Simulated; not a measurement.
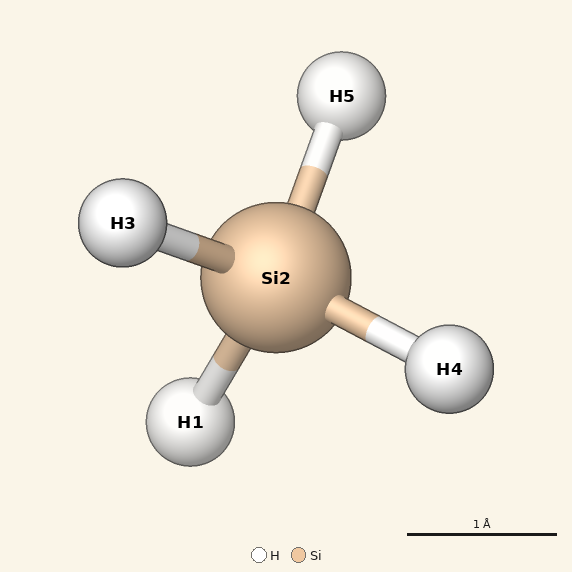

The geometry was computed by an optimisation with PBE0-D4/def2-TZVP.

What are the angles H1–Si2–H3?

```tsv
angle	degrees
H1–Si2–H3	109.5
```

Run time: the PBE0-D4/def2-TZVP relaxation behind this (5 atoms in its input) took 0.5 s (wall time) on 8 threads of Arm Neoverse V2. The host was shared with other jobs. The program was a development build.
